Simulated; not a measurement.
## Single-point calculation of Na$_{3}$Nb$_{2}$O

Na$_{3}$Nb$_{2}$O (Cmmm, 6 atoms in the cell), computed with DFT, PBE, dispersion d3bjatm, plane waves, PAW, no spin polarisation.

The structure was made by a generator, so it may or may not be a known phase.

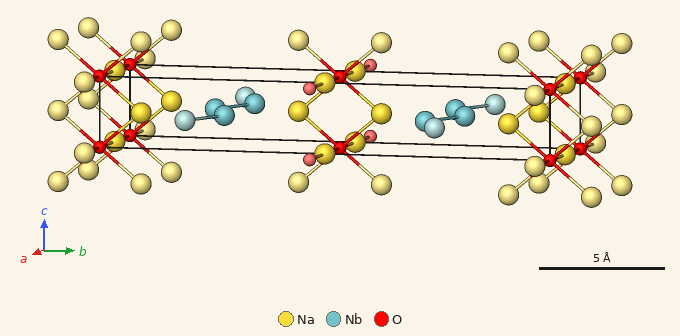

*The input geometry (ball-and-stick view of the cell 2 times as large as that of the calculation, set on its symmetry axes, seen slightly off an axis; neighbours outside the cell are drawn fainter).*

Near neighbours in the crystal (not all of them lie inside the picture): Na has 2 O at 2.25 to 2.28 Å; Nb has 2 Nb at 2.50 Å; O has 6 Na at 2.25 to 2.28 Å.

Key numbers

| quantity | value |
| --- | --- |
| outcome | converged |
| space group (tolerance 0.01 Å) | Cmmm (65) |
| electrons treated | 59 |
| free energy | −14129.6352 eV |
| Fermi energy | 6.965 eV |
| gap on the k-point mesh | none (metallic) |
| pressure | −2.08 GPa |
| largest force (length of the vector) | 0.072 eV/Å |
| hardware | 1 thread of Intel Xeon @ 2.50GHz (Skylake/Cascade Lake), 128 GiB of memory available, shared host |
| wall time | 19 s |
| peak memory | 0.59 GiB |

Settings chosen away from the usual ones: scf.occupations.method set to fermi_dirac (from gaussian); scf.occupations.width set to 0.025 (from 0.1); hamiltonian.dispersion set to d3bjatm; kpoints.mp_grid.grid set to [6, 6, 11] (from [8, 8, 14]). These settings are looser than, or depart from, a standard set-up, so the numbers are not reference values for this system. The cell holds an odd number of electrons but the run has no spin polarisation, so it comes out as a metal.

The input
```yaml
crystal:
  lattice:
    - [2.2832517996, -9.3947298875, 0.0]
    - [2.2832517996, 9.3947298875, 0.0]
    - [0.0, 0.0, 2.8714507479]
  atoms:
    - { symbol: Na, position: [0.5, 0.5, 0.0] }
    - { symbol: Na, position: [0.9080128855, 0.0919871145, 0.5] }
    - { symbol: Na, position: [0.0919871145, 0.9080128855, 0.5] }
    - { symbol: Nb, position: [0.7230305136, 0.2769694864, 0.5] }
    - { symbol: Nb, position: [0.2769694864, 0.7230305136, 0.5] }
    - { symbol: O, position: [0.0, 0.0, 0.0] }
basis:
  ecutwfc: 420
kpoints:
  mp_grid: { grid: [6, 6, 11] }
hamiltonian:
  xc: pbe
  dispersion: d3bjatm
scf:
  occupations: { method: fermi_dirac, width: 0.025 }
output:
  forces: true
  eigenvalues: true
  stress: true
```

Launched with:
```bash
dft run input.yaml --threads 1 --pin off --max-ram 2560MiB --backend cpu --events-out ev --progress --plain --runs-dir out
```

The program's output
```
basis.fft_grid_basis auto: the FFT boxes are laid along the combinations [[1, 1, 0], [0, 1, 0], [0, 0, 1]] of the cell's own vectors, 4.567, 9.668 and 2.871 Å long. The dense box has 32×72×20 points. Along the cell's own vectors, as sized, it would have 72×72×20, 2.25 times as many. Of the 8 symmetry operations that the crystal satisfies within crystal.symmetry.tolerance (time reversal apart; of a slab, those that keep its plane) the dense box along the cell's own vectors carries 8, and the one as laid loses 4 of those. basis.fft_grid_basis: typed keeps the cell's own vectors: state it where this run's energies or levels are differenced outside the engine with another run's, or held beside a run that keeps those vectors.
Engine: dft, x86_64-unknown-linux-gnu
Pseudopotentials: kind: paw
Pseudopotential: Na, paw, valence charge 9, recommended cutoff 420 eV (normal), Na.paw
Pseudopotential: Nb, paw, valence charge 13, recommended cutoff 420 eV (normal), Nb.paw
Pseudopotential: O, paw, valence charge 6, recommended cutoff 420 eV (normal), O.paw
Functional definition: PBE
  parameter kappa = 0.804
  parameter beta = 0.06672455060314922
  exchange = pbe_x(kappa = kappa, mu = beta*pi^2/3)
  correlation = pbe_c(beta = beta)
Crystal: 6 atoms, lattice volume = 123.188 Å³
Basis set: ecut = 420 eV, 2389 PW (Γ), FFT grids on a1+a2, a2, a3, exchange–correlation on 64×144×40 points (8 copies of the dense FFT grid, shifted against one another)
Bands: 36, of which v1, the nominal top of the filled ones, is band 30 counted from 1 (29 counted from 0)
Symmetry: 8 space group operations
Space group: Cmmm (ITA 65), of the structure as read, at distance tolerance 5.0e-5 Å
k-points: 78 of 396
Non-local potential: Na, projectors of the file, l = 0: 3, l = 1: 2, l = 2: 1
Non-local potential: Nb, projectors of the file, l = 0: 3, l = 1: 2, l = 2: 2, l = 3: 1
Non-local potential: O, projectors of the file, l = 0: 2, l = 1: 2, l = 2: 1
PAW form: soft (Blöchl's): semilocal exchange-correlation on the pseudo side does not see the compensation charge
PAW one-centre angular grid: Na, 110 points (default); XC on 64 Gauss nodes
PAW one-centre angular grid: Nb, 590 points (default); XC on 64 Gauss nodes
PAW one-centre angular grid: O, 110 points (default); XC on 64 Gauss nodes
Initial density: superposition of atomic densities (neutral atoms: chi_scale 0, normalization atom), corrected by the library's trained network
Initial wavefunctions: pseudopotential atomic-orbital guess
Functional: x = pbe(κ = 0.804, μ = 0.2195149727645171), c = pbe(β = 0.06672455060314922)
SCF iter   1: F=—  HF=-14129.657295 eV  |F-HF|=—  |Δ(HF+E_count)|=         —  Δρ=1.17e-2  dr2=1.54e-1  ethr=1.77e-3  ⟨swp⟩=6.3  Hψ=10515  notcnv=0
preconditioner: auto → LDOS  [metal: Δε(μ)=0.012 eV  Ē_g=3.569 eV  σ=0.025 eV  W_gap=0.12  n_scr=24 (ndim 8)  ℏωp=13.8 eV  f_vac=0.012  D(μ)=3.05/eV (n_scr^D=14)  β→1.0]
SCF iter   2: F=—  HF=-14129.636623 eV  |F-HF|=—  |Δ(HF+E_count)|=   2.07e-2  Δρ=2.81e-3  dr2=2.26e-2  ethr=2.61e-4  ⟨swp⟩=2.0  Hψ=4505  notcnv=0  defer=59
preconditioner: auto → Kerker (q_TF=auto, 2.413 Å⁻¹)  [metal: Δε(μ)=0.013 eV  Ē_g=3.558 eV  σ=0.025 eV  W_gap=0.13  n_scr=24 (ndim 8)  ℏωp=13.8 eV  f_vac=0.006  D(μ)=4.03/eV (n_scr^D=24)  β→0.5]
SCF iter   3: F=—  HF=-14129.635578 eV  |F-HF|=—  |Δ(HF+E_count)|=   1.04e-3  Δρ=2.11e-3  dr2=6.33e-3  ethr=3.82e-5  ⟨swp⟩=2.0  Hψ=3389  notcnv=0  defer=59
SCF iter   4: F=—  HF=-14129.635398 eV  |F-HF|=—  |Δ(HF+E_count)|=   1.81e-4  Δρ=6.92e-4  dr2=8.11e-4  ethr=1.07e-5  ⟨swp⟩=1.0  Hψ=2749  notcnv=0  defer=59
SCF iter   5: F=—  HF=-14129.635410 eV  |F-HF|=—  |Δ(HF+E_count)|=   1.19e-5  Δρ=2.81e-4  dr2=2.15e-4  ethr=1.37e-6  ⟨swp⟩=1.1  Hψ=2760  notcnv=0  defer=59
SCF iter   6: F=—  HF=-14129.635375 eV  |F-HF|=—  |Δ(HF+E_count)|=   3.44e-5  Δρ=8.60e-5  dr2=3.10e-5  ethr=3.65e-7  ⟨swp⟩=2.1  Hψ=4121  notcnv=0  defer=59
SCF iter   7: F=—  HF=-14129.635235 eV  |F-HF|=—  |Δ(HF+E_count)|=   1.40e-4  Δρ=4.18e-5  dr2=4.03e-6  ethr=5.25e-8  ⟨swp⟩=2.0  Hψ=4852  notcnv=0  defer=59
SCF iter   8: F=—  HF=-14129.635234 eV  |F-HF|=—  |Δ(HF+E_count)|=   9.20e-7  Δρ=1.31e-5  dr2=4.90e-7  ethr=6.84e-9  ⟨swp⟩=2.0  Hψ=4818  notcnv=0  defer=59
SCF iter   9: F=-14129.635234 eV  HF=-14129.635234 eV  |F-HF|=3.48e-8  |Δ(HF+E_count)|=   3.85e-8  Δρ=4.65e-6  dr2=7.49e-8  ethr=1.69e-10  ⟨swp⟩=7.0  Hψ=9245  notcnv=0
SCF 1 converged in 9 iterations: F = -14129.635234 eV  dr2 = 7.49e-8
  greatest PAW one-centre occupation: 0.999 electrons in one spin orbital (limit 2), on the Na atom at site 2 (counted from 0), in its partial waves of l = 0
SCF converged after 9 iterations
Free energy (F): -14129.635234 eV
Harris-Foulkes:  -14129.635234 eV  (|F-HF|=3.48e-8)
Internal energy: -14129.626742 eV  (E = F + TS)
E sigma→0 (E₀):  -14129.630988 eV
Entropy (-TS):   -0.008492 eV (-1.415 meV/atom)
Fermi energy:    6.964574 eV
--- Per-component energies (eV) ---
  E_band       = -958.749537
  E_kinetic    = 1324.508564
  E_local      = -6483.616107  (includes V_loc(G=0)·N_el)
  E_nonlocal   = 639.660400
  E_hartree    = 2299.267531
  E_xc         = -539.342789
  E_vxc        = -667.007020  (∫ρ·V_xc dr)
  E_paw        = -7094.922198  (= ΣΔE_a)
  E_vpaw       = -370.829077  (= ΣTr[D̂ρ^β])
  E_aug_tail   = 0.002269  (compensation charges beyond the density's cutoff)
  E_ewald      = -4273.482264
  E_disp       = -1.702148  (pairwise vdW)
  E_smearing   = -0.008492  (= −TS)
  E_closure    = -0.000000  (closes the sum)
  Σ components = -14129.635234   (vs F -14129.635234, Δ=0.00e0)
--- Forces (eV/Å), atoms counted from 1 ---
  atom   1  Na    -0.00000000     0.00000000     0.00000000
  atom   2  Na     0.00000000     0.00993191     0.00000000
  atom   3  Na     0.00000000    -0.00993191     0.00000000
  atom   4  Nb     0.00000000     0.07249900     0.00000000
  atom   5  Nb     0.00000000    -0.07249900     0.00000000
  atom   6  O      0.00000000     0.00000000     0.00000000
  max |Σ_I F_I| component: 2.52e-29 eV/Å
--- Stress (GPa, compression-positive) ---
       -1.798318       0.000000       0.000000
        0.000000      -1.831167       0.000000
        0.000000       0.000000      -2.602931
  P = ⅓ Tr σ = -2.0775 GPa (-20.775 kbar)
--- Band table (eV; the first three rows and the last of 78) ---
  k-point 0: bands = ["-47.8182", "-47.3851", "-44.8727", "-44.0966", "-44.0954", "-24.8548", "-23.8160", "-23.6755", "-23.3383", "-23.0350", "-22.6842", "-16.8470", "-16.8087", "-16.6577", "-16.0999", "-16.0969", "-16.0143", "-15.9475", "-15.9225", "-15.9189", "-8.9371", "2.7807", "4.4017", "4.7619", "5.1417", "5.7300", "6.0764", "6.2943", "6.9796", "7.0052", "7.0228", "7.4818", "8.0240", "8.8294", "9.9311", "9.9471"]
  k-point 1: bands = ["-47.8102", "-47.3776", "-44.8711", "-44.0950", "-44.0939", "-24.8452", "-23.8085", "-23.6677", "-23.4140", "-23.1024", "-22.6784", "-16.8449", "-16.8262", "-16.6550", "-16.0978", "-16.0952", "-16.0104", "-15.9454", "-15.9409", "-15.9365", "-8.9066", "3.0154", "4.4850", "4.9445", "5.1895", "5.7849", "6.2854", "6.3484", "6.8566", "7.0692", "7.0705", "7.2108", "7.6651", "8.9794", "9.5728", "9.6861"]
  k-point 2: bands = ["-47.7887", "-47.3576", "-44.8671", "-44.0909", "-44.0898", "-24.8195", "-23.7883", "-23.6468", "-23.6134", "-23.2805", "-22.6629", "-16.8728", "-16.8392", "-16.6480", "-16.0919", "-16.0904", "-16.0135", "-15.9855", "-15.9760", "-15.9375", "-8.8236", "3.6195", "4.7051", "5.3222", "5.4940", "5.8793", "5.9733", "6.1169", "6.7740", "6.8070", "7.2524", "7.6758", "7.7195", "8.8513", "9.2562", "9.3680"]
  k-point 77: bands = ["-47.7186", "-47.2922", "-44.8539", "-44.0777", "-44.0766", "-24.7354", "-24.2248", "-23.8303", "-23.7215", "-23.5778", "-22.6123", "-17.0208", "-16.8211", "-16.6251", "-16.1667", "-16.1382", "-16.0751", "-16.0730", "-15.9427", "-15.9151", "-8.5421", "3.9500", "4.4941", "5.4685", "5.5045", "5.6101", "5.8081", "6.2905", "7.1780", "8.0208", "8.0961", "8.1117", "8.5791", "9.4022", "9.6411", "11.7068"]
```
